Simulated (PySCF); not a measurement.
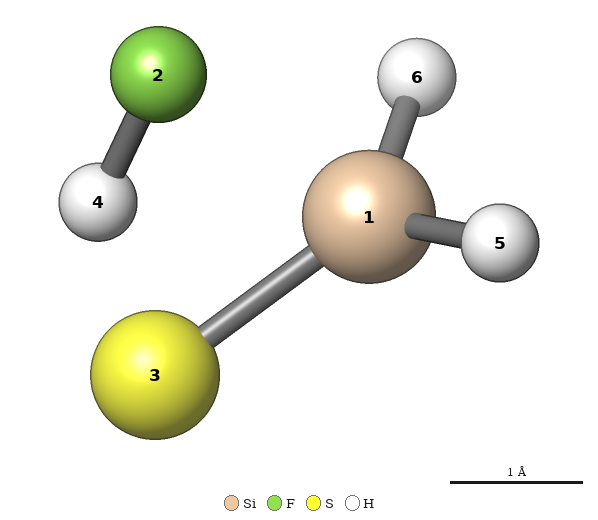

Source: calculation with PySCF.

Geometry: start.

Estimate the angles S3–Si1–H5, H5–Si1–H6.

| angle | degrees |
| --- | --- |
| S3–Si1–H5 | 123.5 |
| H5–Si1–H6 | 112.6 |

Time and hardware: the PBE0-D4/def2-SVP run behind this (6 atoms in its input) took 22 s of wall time on 4 threads of Arm Neoverse V2. The host was shared with other jobs, which can slow a run.
